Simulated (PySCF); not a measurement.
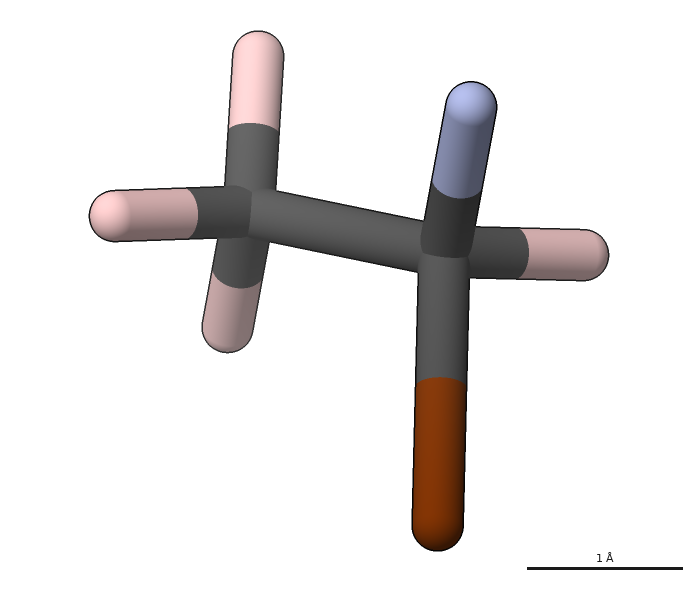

Colours: carbon dark grey, fluorine light blue, bromine brown, hydrogen pink.

The geometry was computed by an optimisation with PBE0-D3(BJ)/def2-SVP. No frequency run is at hand to confirm it as a minimum.

Identify the structure.

The molecule is C2H4BrF. SMILES: `C[C@@H](F)Br`. It has no ring. Among its groups: C–F bond, C–Br bond. This geometry has C1 symmetry. Coordination: 2 C tetrahedral.

The parts below concern this one geometry. Atoms keep their numbers from picture to picture.

## Quadrupole coupling

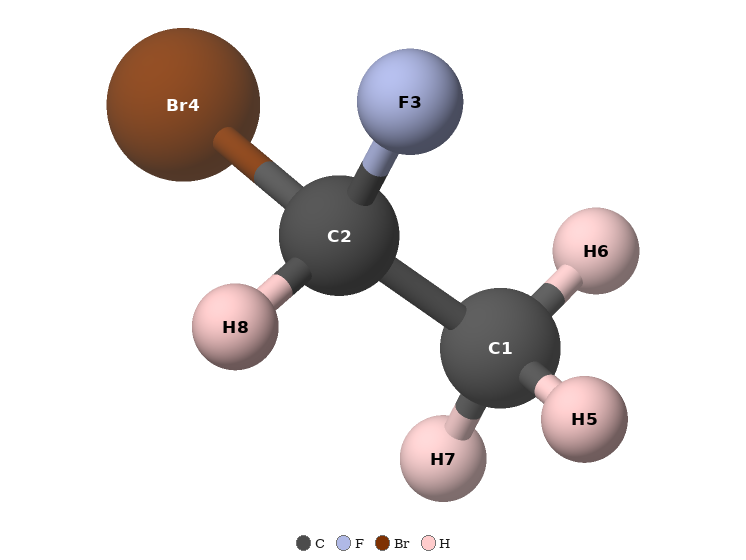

No frequency run is at hand to confirm it as a minimum. Electric field gradients from the ground-state density, PBE0/pcSseg-1 in benzene (IEF-PCM) (PySCF 2.14.0), non-relativistic apart from any core potentials.

Give the largest field-gradient component, the quadrupole coupling constant and the asymmetry for 79Br at Br4 (Q = 313 mb), 2H at H5 (Q = 2.86 mb), 2H at H6 (Q = 2.86 mb), 2H at H7 (Q = 2.86 mb), 2H at H8 (Q = 2.86 mb).

```tsv
atom	V_zz (a.u.)	e²qQ/h (MHz)	η
Br4	7.235	532.1	0.05
H5	0.287	0.193	0.04
H6	0.290	0.195	0.04
H7	0.291	0.196	0.04
H8	0.269	0.181	0.05
```

## Electronic properties

No frequency run is at hand to confirm it as a minimum. Method: PBE0/def2-SVPD in benzene (IEF-PCM) (PySCF 2.14.0). Excitations: vertical, linear response.

Predict the main results.

- dipole moment: 2.55 D
- HOMO energy (Kohn–Sham orbital): −8.23 eV
- LUMO energy (Kohn–Sham orbital): −0.36 eV
- HOMO–LUMO gap: 7.86 eV
- mean static polarisability: 56.5 bohr³
- lowest vertical singlet excitation: 6.20 eV
- its oscillator strength: 0.000
- brightest of the 6 lowest singlets: 8.28 eV
- its oscillator strength: 0.26

## NMR shielding

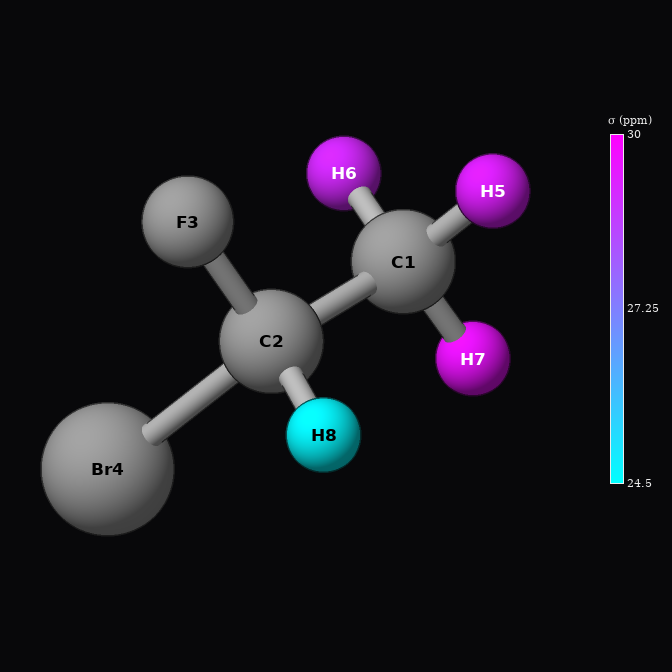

Atoms are coloured by their isotropic NMR shieldings (H only, the others grey). No frequency run is at hand to confirm it as a minimum. Level of theory: GIAO PBE0/pcSseg-1 NMR shielding, non-relativistic, IEF-PCM benzene (PySCF 2.14.0).

**Which H atom is the most shielded (lowest chemical shift)?**

H7 (29.57 ppm).

**Which H atom is the least shielded (highest chemical shift)?**

H8 (24.65 ppm).

**How wide is the range of H shifts?**

4.92 ppm.

List the isotropic NMR shieldings of the H atoms.

```csv
atom,σ (ppm)
H5,29.31
H6,29.10
H7,29.57
H8,24.65
```

Wall-clock times with 8 atoms in the input: PBE0/pcSseg-1 NMR shielding, 14 s; TDDFT PBE0/def2-SVPD, 16 s; PBE0-D3(BJ)/def2-SVP geometry optimisation, 36 s. They ran on one thread (processor not recorded). This isn't a like-for-like benchmark.
